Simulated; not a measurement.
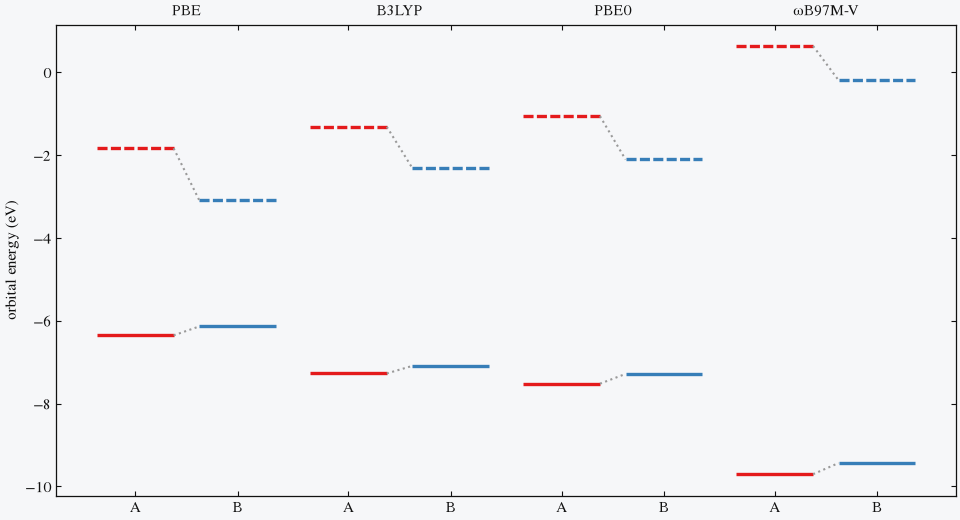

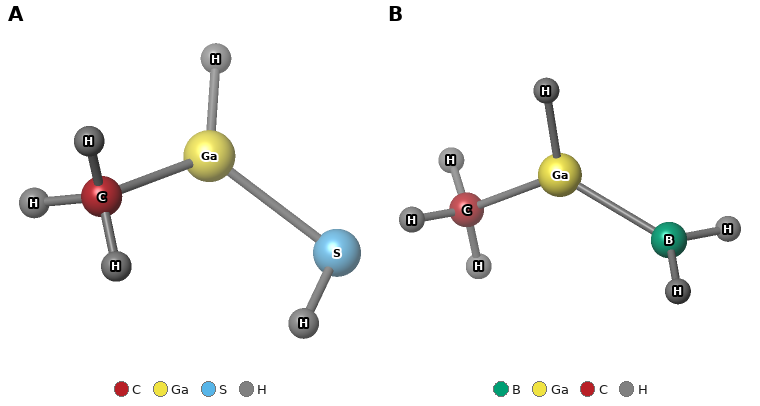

One change: A, CH₅GaS (SMILES [CH3][GaH][SH]), becomes B, CH₆BGa (SMILES [BH2][GaH][CH3]). SH on Ga is replaced by BH₂. HOMO (solid) and LUMO (dashed) computed in def2-TZVPP at PBE0-D4/def2-TZVP geometries, both minima by their frequencies, gas phase. Empty levels above zero depend strongly on the basis.

What does the change do to HOMO and LUMO?

PBE: the HOMO rises by 0.22 eV, the LUMO falls by 1.25 eV, and the separation goes from 4.52 to 3.05 eV. B3LYP: the HOMO rises by 0.18 eV, the LUMO falls by 1.00 eV, and the separation goes from 5.96 to 4.77 eV. PBE0: the HOMO rises by 0.24 eV, the LUMO falls by 1.05 eV, and the separation goes from 6.46 to 5.18 eV. ωB97M-V: the HOMO rises by 0.27 eV, the LUMO falls by 0.83 eV, and the separation goes from 10.34 to 9.24 eV.

Do the functionals agree on the effect?

They agree on the direction for both levels; the HOMO shift lies between 0.18 and 0.27 eV and the LUMO shift between −1.25 and −0.83 eV, while the separations themselves differ by up to 6.2 eV between functionals.
